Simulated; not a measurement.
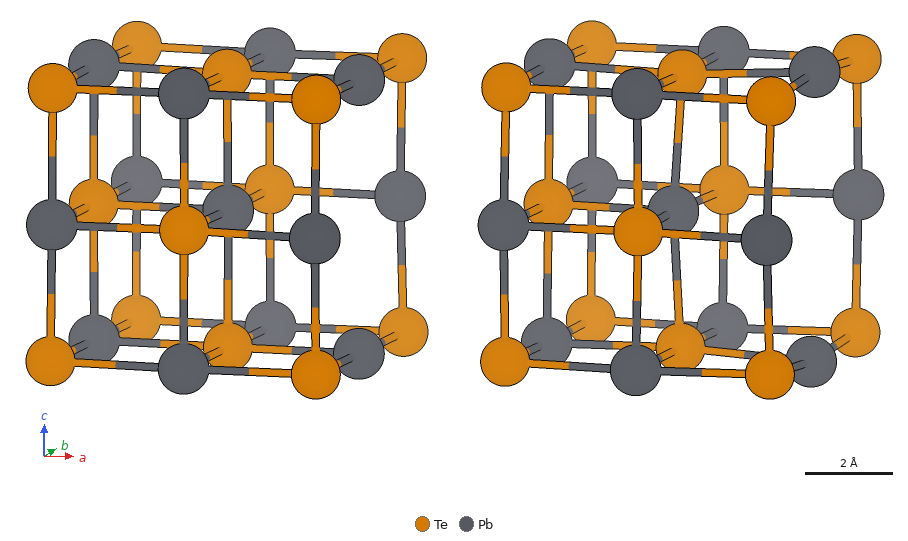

Two geometries of a defect cell of composition Te31Pb32 (cell charge +2), drawn at one scale. One is the start of a relaxation, the other its converged end. A ball-and-stick model of the atoms within 5.8 Å of the atom that moves most (axes of the cell of the calculation (origin shifted)), seen slightly off an axis.

Level of theory: DFT, PBEsol, PAW, plane waves. Settings: plane-wave cutoff 420 eV; k-point mesh 1 × 1 × 1; mesh shifted by (0.25, 0.25, 0.25); collinear spin; atoms relaxed in a fixed cell; force threshold 0.03 eV/Å; at most 80 steps.

Which geometry has the lower energy?

Answer. The right one is the relaxed one. The largest move is that of a Pb atom, 0.21 Å roughly along −a. Largest moves by element: Pb 0.21 Å, Te 0.08 Å. The lattice vectors keep their values. Some distances before and after: Pb–Te 3.270 → 3.047 Å, Pb–Te 3.200 → 3.262 Å, Pb–Te 3.293 → 3.234 Å, Pb–Te 3.257 → 3.201 Å. Among the angles between lasting bonds that change: Te–Pb–Te 178.7° → 173.2°, Te–Pb–Te 89.2° → 93.8°, Te–Pb–Te 89.8° → 93.6°. After 3 geometry steps the energy has fallen by 0.459 eV per cell of the calculation. Largest force component: 0.48 eV/Å at the start, 0.02 eV/Å at the end. The program noted that the starting moments weren't kept.

Limits of the set-up: the cell is charged, on a uniform background, and energies carry no finite-size correction.

The PBEsol relaxation behind this (63 atoms in its input) took 30 s (wall time) on one NVIDIA H100 GPU, with 11 threads of AMD EPYC 7R13. The command was `dft run in.yaml --threads 11 --pin off --max-ram 161500MiB --runs-dir r --events-out ev --progress --plain --backend cuda --devices 0, --max-vram 75GiB`. The host was shared, so the time is rough. The program was a development build.
